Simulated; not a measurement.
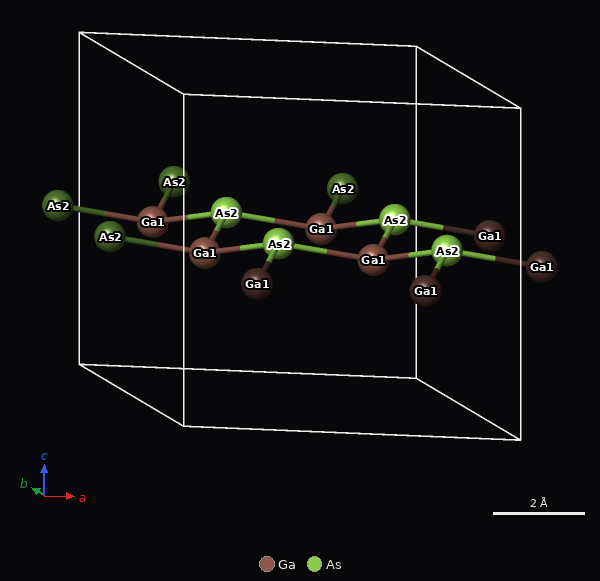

Fig. 1: The structure as given in the input (ball-and-stick view of the 2 × 2 repeat of the cell, with the vacuum cut short, seen slightly off an axis; neighbours outside the cell are drawn fainter; atoms are numbered from 1 in the order of the input). An atom can appear more than once, as a periodic image. Near neighbours in the periodic cell (some may lie outside the picture): Ga has 3 As at 2.27 Å; As has 3 Ga at 2.27 Å.

# Run report: GaAs, geometry relaxation (part 1 of 2)

The run: geometry relaxation of GaAs (slab, 2 atoms in the cell). Method and program: DFT PBEsol, scalar-relativistic, plane waves, PAW, no spin polarisation.

Figures and captions count atoms from 1; the log counts them from 0 in places.

## Input
```yaml
crystal:
  lattice:
    - [3.827655, 0.0, 0.0]
    - [-1.913827, 3.314846, 0.0]
    - [0.0, 0.0, 18.0]
  atoms:
    - { symbol: Ga, position: [0.33333333, 0.66666667, 0.5] }
    - { symbol: As, position: [0.66666667, 0.33333333, 0.52768822] }
  periodic: [true, true, false]
basis:
  ecutwfc: 420
kpoints:
  mp_grid: { grid: [12, 12, 1] }
hamiltonian:
  xc: pbesol
scf:
  occupations: { method: gaussian, width: 0.02 }
output:
  forces: true
  stress: true
  eigenvalues: true
relax:
  adjacent_minimum: "off"
  f_tol: 0.005
  max_steps: 80
  cell: { stress_2d_tol: 0.02 }
```

Run on 4 threads of Intel Xeon (Granite Rapids), 32 GiB of memory available, shared host.

Launched with:
```bash
dft run input.yaml --threads 4 --pin off --max-ram 11264MiB --backend cpu --events-out ev --progress --plain --runs-dir out
```

## Output
```
Warning: crystal.periodic: the lattice vector that does not repeat stood 0.000° off the slab's normal, 18.000 Å along it as the deck builds it. The run solves the slab on a vector along the normal, 24.797 Å long, with every atom where it was (on the deck's vector they left 17.50 Å outside them, and the widest stretch free of ions among them is 0.50 Å). A fractional position that the run reports is one of the run's cell, which starts as this one, and not of the deck's: it goes into a deck with that cell's vectors. The slab on that cell runs as it stands in a deck that lists each atom with its symbol and moment, types crystal.periodic and leaves out crystal.checkpoint, crystal.saddle_side, crystal.structure_sha256, crystal.space_group, crystal.setting, crystal.reduce_to_primitive, crystal.supercell, crystal.defects and each atom's wyckoff. Where those keys changed the vectors of the plane, lay the indices of each lattice_plane and lattice_line anew on these rows. Along the normal they count this vector already. An outside_sphere can name other atoms there (type this run's as sites). In the order of the run's atom list the slab is: crystal.lattice: [[3.827655, 0.0, 0.0], [-1.913827, 3.314846, 0.0], [0.0, -0.0, 24.79677592]]; position: [0.33333333000000004, 0.6666666700000001, 0.3629504105306283]; position: [0.66666667, 0.33333333, 0.38304931216235305];
crystal.periodic: the lattice vector that does not repeat stood 0.000° off the slab's normal, 18.000 Å along it as the deck builds it. The run solves the slab on a vector along the normal, 24.797 Å long, with every atom where it was (on the deck's vector they left 17.50 Å outside them, and the widest stretch free of ions among them is 0.50 Å). A fractional position that the run reports is one of the run's cell, which starts as this one, and not of the deck's: it goes into a deck with that cell's vectors. The slab on that cell runs as it stands in a deck that lists each atom with its symbol and moment, types crystal.periodic and leaves out crystal.checkpoint, crystal.saddle_side, crystal.structure_sha256, crystal.space_group, crystal.setting, crystal.reduce_to_primitive, crystal.supercell, crystal.defects and each atom's wyckoff. Where those keys changed the vectors of the plane, lay the indices of each lattice_plane and lattice_line anew on these rows. Along the normal they count this vector already. An outside_sphere can name other atoms there (type this run's as sites). In the order of the run's atom list the slab is: crystal.lattice: [[3.827655, 0.0, 0.0], [-1.913827, 3.314846, 0.0], [0.0, -0.0, 24.79677592]]; position: [0.33333333000000004, 0.6666666700000001, 0.3629504105306283]; position: [0.66666667, 0.33333333, 0.38304931216235305];
Engine: dft, x86_64-unknown-linux-gnu
Pseudopotentials: kind: paw
Pseudopotential: Ga, paw, valence charge 13, recommended cutoff 420 eV (normal), Ga.paw
Pseudopotential: As, paw, valence charge 15, recommended cutoff 420 eV (normal), As.paw
Functional definition: PBEsol
  exchange = pbesol_x
  correlation = pbesol_c
Crystal: 2 atoms, lattice volume = 314.624 Å³
Basis set: ecut = 420 eV, 6143 PW (Γ), exchange–correlation on 54×54×360 points (8 copies of the dense FFT grid, shifted against one another)
Bands: 18, of which v1, the nominal top of the filled ones, is band 14 counted from 1 (13 counted from 0)
Symmetry: 6 space group operations
Space group: P3m1 (ITA 156), of the structure as read, at distance tolerance 6.8e-5 Å
k-points: 19 of 144 (time reversal used)
Non-local potential: Ga, projectors of the file, l = 0: 2, l = 1: 2, l = 2: 3, l = 3: 1
Non-local potential: As, projectors of the file, l = 0: 2, l = 1: 2, l = 2: 3, l = 3: 1
PAW form: soft (Blöchl's): semilocal exchange-correlation on the pseudo side does not see the compensation charge
PAW frozen core: Ga, regenerated for the run's functional, and the local potential with it (the file was generated under x = pbe(κ = 0.804, μ = 0.2195149727645171), c = pbe(β = 0.06672455060314922))
PAW frozen core: As, regenerated for the run's functional, and the local potential with it (the file was generated under x = pbe(κ = 0.804, μ = 0.2195149727645171), c = pbe(β = 0.06672455060314922))
PAW one-centre angular grid: Ga, 590 points (default); XC on 64 Gauss nodes
PAW one-centre angular grid: As, 590 points (default); XC on 64 Gauss nodes
Initial density: superposition of atomic densities (neutral atoms: chi_scale 0, normalization atom), corrected by the library's trained network
Initial wavefunctions: pseudopotential atomic-orbital guess
Functional: x = pbesol(κ = 0.804, μ = 0.12345679012345678), c = pbesol(β = 0.046)
SCF iter   1: F=—  HF=-8555.724383 eV  |F-HF|=—  |Δ(HF+E_count)|=         —  Δρ=1.38e-3  dr2=7.89e-3  ethr=1.77e-3  ⟨swp⟩=10.2  Hψ=2384  notcnv=0
preconditioner: auto → none  [insulator: Δε(μ)=1.925 eV  Ē_g=14.833 eV  σ=0.020 eV  W_gap=1.00  n_scr=14 (ndim 8)  ℏωp=8.9 eV  f_vac=0.810  D(μ)=0.00/eV (n_scr^D=0)  ε∞_Penn≈1.4]
SCF iter   2: F=—  HF=-8555.724481 eV  |F-HF|=—  |Δ(HF+E_count)|=   9.81e-5  Δρ=5.46e-4  dr2=3.69e-3  ethr=2.82e-5  ⟨swp⟩=5.1  Hψ=1159  notcnv=0
SCF iter   3: F=—  HF=-8555.724587 eV  |F-HF|=—  |Δ(HF+E_count)|=   1.05e-4  Δρ=3.86e-4  dr2=2.29e-3  ethr=1.32e-5  ⟨swp⟩=4.4  Hψ=685  notcnv=0
SCF iter   4: F=—  HF=-8555.724403 eV  |F-HF|=—  |Δ(HF+E_count)|=   1.84e-4  Δρ=1.70e-4  dr2=1.03e-4  ethr=8.17e-6  ⟨swp⟩=3.1  Hψ=526  notcnv=0
SCF iter   5: F=—  HF=-8555.724516 eV  |F-HF|=—  |Δ(HF+E_count)|=   1.13e-4  Δρ=5.55e-5  dr2=1.26e-5  ethr=3.67e-7  ⟨swp⟩=3.4  Hψ=684  notcnv=0
SCF iter   6: F=—  HF=-8555.724556 eV  |F-HF|=—  |Δ(HF+E_count)|=   3.97e-5  Δρ=1.20e-5  dr2=3.09e-7  ethr=4.49e-8  ⟨swp⟩=3.7  Hψ=702  notcnv=0
iter 7 did not close the SCF: its close was put off until two iterations running show no level that it waits for move by more than its bar (scf_convergence_deferred on its scf_iter line)
SCF iter   7: F=-8555.724557 eV  HF=-8555.724557 eV  |F-HF|=4.75e-8  |Δ(HF+E_count)|=   1.65e-6  Δρ=2.31e-6  dr2=1.50e-8  ethr=3.57e-10  ⟨swp⟩=14.5  Hψ=2150  notcnv=0
iter 8 did not close the SCF: its close was put off until two iterations running show no level that it waits for move by more than its bar (scf_convergence_deferred on its scf_iter line)
SCF iter   8: F=-8555.724557 eV  HF=-8555.724557 eV  |F-HF|=1.47e-8  |Δ(HF+E_count)|=   3.92e-8  Δρ=4.40e-7  dr2=4.26e-10  ethr=5.35e-11  ⟨swp⟩=5.2  Hψ=1631  notcnv=0
SCF iter   9: F=-8555.724557 eV  HF=-8555.724557 eV  |F-HF|=1.18e-9  |Δ(HF+E_count)|=   1.37e-8  Δρ=9.65e-8  dr2=3.77e-11  ethr=1.52e-12  ⟨swp⟩=4.0  Hψ=1318  notcnv=0
SCF 1 converged in 9 iterations: F = -8555.724557 eV  dr2 = 3.77e-11
  greatest PAW one-centre occupation: 0.999 electrons in one spin orbital (limit 2), on the As atom at site 1 (counted from 0), in its partial waves of l = 2
relax step   1: F+E_penalty+E_count = -8555.72455741 eV  Δ(F+E_penalty+E_count) = +0.000e0 eV  max|allowed force component| = 4.848e-1 eV/Å  Δτ_max = 0.0000 Å  P = +4.717 N/m  Ω = 314.624 Å³  fix = [c, alpha, beta]  reactions: c +0.000 N/m  (9 SCF iters, dr2 threshold 1.00e-7 eV, accepted)
Crystal: 2 atoms, lattice volume = 330.477 Å³
Basis set: ecut = 420 eV, 6563 PW (Γ), exchange–correlation on 54×54×360 points (8 copies of the dense FFT grid, shifted against one another)
Initial density: handed on by an earlier stage of this run
Initial wavefunctions: those handed on with the density
iter 1 solved again at ethr=4.11e-5 eV; its pass at ethr=3.10e-3 eV (dr2=1.15e-2 eV) is discarded
SCF iter   1: F=—  HF=-8555.855999 eV  |F-HF|=—  |Δ(HF+E_count)|=         —  Δρ=1.36e-3  dr2=1.19e-2  ethr=4.11e-5  ⟨swp⟩=3.3  Hψ=2664  notcnv=0
preconditioner: auto → none  [insulator: Δε(μ)=1.543 eV  Ē_g=14.711 eV  σ=0.020 eV  W_gap=1.00  n_scr=14 (ndim 8)  ℏωp=8.7 eV  f_vac=0.811  D(μ)=0.00/eV (n_scr^D=0)  ε∞_Penn≈1.3]
SCF iter   2: F=—  HF=-8555.852662 eV  |F-HF|=—  |Δ(HF+E_count)|=   3.34e-3  Δρ=5.88e-4  dr2=3.73e-3  ethr=4.11e-5  ⟨swp⟩=4.1  Hψ=673  notcnv=0
SCF iter   3: F=—  HF=-8555.852523 eV  |F-HF|=—  |Δ(HF+E_count)|=   1.39e-4  Δρ=3.93e-4  dr2=3.32e-3  ethr=1.33e-5  ⟨swp⟩=4.0  Hψ=700  notcnv=0
SCF iter   4: F=—  HF=-8555.851914 eV  |F-HF|=—  |Δ(HF+E_count)|=   6.09e-4  Δρ=1.32e-4  dr2=5.41e-5  ethr=1.19e-5  ⟨swp⟩=2.9  Hψ=509  notcnv=0
SCF iter   5: F=—  HF=-8555.851924 eV  |F-HF|=—  |Δ(HF+E_count)|=   9.44e-6  Δρ=3.89e-5  dr2=3.48e-6  ethr=1.93e-7  ⟨swp⟩=2.8  Hψ=617  notcnv=0
SCF iter   6: F=—  HF=-8555.851926 eV  |F-HF|=—  |Δ(HF+E_count)|=   1.82e-6  Δρ=9.44e-6  dr2=2.32e-7  ethr=1.24e-8  ⟨swp⟩=3.1  Hψ=713  notcnv=0
SCF iter   7: F=-8555.851926 eV  HF=-8555.851926 eV  |F-HF|=2.01e-8  |Δ(HF+E_count)|=   1.37e-7  Δρ=4.03e-6  dr2=3.34e-8  ethr=7.14e-10  ⟨swp⟩=9.4  Hψ=1843  notcnv=0
SCF 2 converged in 7 iterations: F = -8555.851926 eV  dr2 = 3.34e-8
relax step   2: F+E_penalty+E_count = -8555.85192588 eV  Δ(F+E_penalty+E_count) = -1.274e-1 eV  max|allowed force component| = 2.517e-1 eV/Å  Δτ_max = 0.0006 Å  P = +1.815 N/m  Ω = 330.477 Å³  energy of the carried Pulay correction = -4.540e-4 eV  fix = [c, alpha, beta]  reactions: c +0.000 N/m  (7 SCF iters, dr2 threshold 2.00e-7 eV, accepted)
Crystal: 2 atoms, lattice volume = 340.055 Å³
Basis set: ecut = 420 eV, 6719 PW (Γ), exchange–correlation on 54×54×360 points (8 copies of the dense FFT grid, shifted against one another)
iter 1 solved again at ethr=1.24e-5 eV; its pass at ethr=3.10e-3 eV (dr2=3.48e-3 eV) is discarded
SCF iter   1: F=—  HF=-8555.883077 eV  |F-HF|=—  |Δ(HF+E_count)|=         —  Δρ=8.37e-4  dr2=3.63e-3  ethr=1.24e-5  ⟨swp⟩=2.3  Hψ=2703  notcnv=0
preconditioner: auto → none  [insulator: Δε(μ)=1.271 eV  Ē_g=14.593 eV  σ=0.020 eV  W_gap=1.00  n_scr=14 (ndim 8)  ℏωp=8.5 eV  f_vac=0.809  D(μ)=0.00/eV (n_scr^D=0)  ε∞_Penn≈1.3]
SCF iter   2: F=—  HF=-8555.882212 eV  |F-HF|=—  |Δ(HF+E_count)|=   8.66e-4  Δρ=3.44e-4  dr2=1.01e-3  ethr=1.24e-5  ⟨swp⟩=3.9  Hψ=734  notcnv=0
SCF iter   3: F=—  HF=-8555.882178 eV  |F-HF|=—  |Δ(HF+E_count)|=   3.34e-5  Δρ=2.33e-4  dr2=8.85e-4  ethr=3.62e-6  ⟨swp⟩=3.8  Hψ=759  notcnv=0
SCF iter   4: F=—  HF=-8555.882025 eV  |F-HF|=—  |Δ(HF+E_count)|=   1.53e-4  Δρ=9.53e-5  dr2=2.64e-5  ethr=3.16e-6  ⟨swp⟩=2.5  Hψ=474  notcnv=0
SCF iter   5: F=—  HF=-8555.882034 eV  |F-HF|=—  |Δ(HF+E_count)|=   8.94e-6  Δρ=2.63e-5  dr2=1.60e-6  ethr=9.43e-8  ⟨swp⟩=2.8  Hψ=539  notcnv=0
SCF iter   6: F=-8555.882035 eV  HF=-8555.882035 eV  |F-HF|=1.13e-7  |Δ(HF+E_count)|=   8.83e-7  Δρ=7.40e-6  dr2=1.18e-7  ethr=7.14e-10  ⟨swp⟩=7.7  Hψ=2289  notcnv=0
the search or the solves at the SCF's close seem to have found levels that the self-consistency loop had missed (the run counts 1). By its estimate they hold under 1e-12 electrons; where the run keeps them, the occupations were computed again with them
SCF 3 converged in 6 iterations: F = -8555.882035 eV  dr2 = 1.18e-7
relax step   3: F+E_penalty+E_count = -8555.88203475 eV  Δ(F+E_penalty+E_count) = -3.011e-2 eV  max|allowed force component| = 9.006e-2 eV/Å  Δτ_max = 0.0147 Å  P = +0.341 N/m  Ω = 340.055 Å³  energy of the carried Pulay correction = -7.177e-4 eV  fix = [c, alpha, beta]  reactions: c +0.000 N/m  (6 SCF iters, dr2 threshold 2.00e-7 eV, accepted)
Crystal: 2 atoms, lattice volume = 339.452 Å³
iter 1 solved again at ethr=9.26e-6 eV; its pass at ethr=3.10e-3 eV (dr2=2.59e-3 eV) is discarded
SCF iter   1: F=—  HF=-8555.882152 eV  |F-HF|=—  |Δ(HF+E_count)|=         —  Δρ=9.22e-4  dr2=2.50e-3  ethr=9.26e-6  ⟨swp⟩=2.9  Hψ=2307  notcnv=0
preconditioner: auto → none  [insulator: Δε(μ)=1.440 eV  Ē_g=14.530 eV  σ=0.020 eV  W_gap=1.00  n_scr=14 (ndim 8)  ℏωp=8.6 eV  f_vac=0.806  D(μ)=0.00/eV (n_scr^D=0)  ε∞_Penn≈1.3]
SCF iter   2: F=—  HF=-8555.881483 eV  |F-HF|=—  |Δ(HF+E_count)|=   6.69e-4  Δρ=4.38e-4  dr2=6.01e-4  ethr=8.91e-6  ⟨swp⟩=3.6  Hψ=639  notcnv=0
SCF iter   3: F=—  HF=-8555.881526 eV  |F-HF|=—  |Δ(HF+E_count)|=   4.27e-5  Δρ=2.47e-4  dr2=9.06e-4  ethr=2.15e-6  ⟨swp⟩=2.9  Hψ=642  notcnv=0
SCF iter   4: F=—  HF=-8555.881374 eV  |F-HF|=—  |Δ(HF+E_count)|=   1.51e-4  Δρ=9.52e-5  dr2=2.75e-5  ethr=2.15e-6  ⟨swp⟩=2.7  Hψ=497  notcnv=0
SCF iter   5: F=—  HF=-8555.881375 eV  |F-HF|=—  |Δ(HF+E_count)|=   7.37e-8  Δρ=3.57e-5  dr2=1.76e-6  ethr=9.80e-8  ⟨swp⟩=2.8  Hψ=542  notcnv=0
SCF iter   6: F=-8555.881375 eV  HF=-8555.881375 eV  |F-HF|=4.64e-8  |Δ(HF+E_count)|=   8.88e-7  Δρ=5.16e-6  dr2=5.65e-8  ethr=7.14e-10  ⟨swp⟩=8.2  Hψ=2179  notcnv=0
SCF 4 converged in 6 iterations: F = -8555.881375 eV  dr2 = 5.65e-8
relax step   4: F+E_penalty+E_count = -8555.88137544 eV  Δ(F+E_penalty+E_count) = +6.593e-4 eV  max|allowed force component| = 1.080e-1 eV/Å  Δτ_max = 0.0384 Å  P = +0.122 N/m  Ω = 339.452 Å³  energy of the carried Pulay correction = -7.013e-4 eV  fix = [c, alpha, beta]  (6 SCF iters, dr2 threshold 2.00e-7 eV, rejected (line search))
Crystal: 2 atoms, lattice volume = 341.718 Å³
Basis set: ecut = 420 eV, 6731 PW (Γ), exchange–correlation on 54×54×360 points (8 copies of the dense FFT grid, shifted against one another)
iter 1 solved again at ethr=4.94e-6 eV; its pass at ethr=3.10e-3 eV (dr2=1.38e-3 eV) is discarded
```
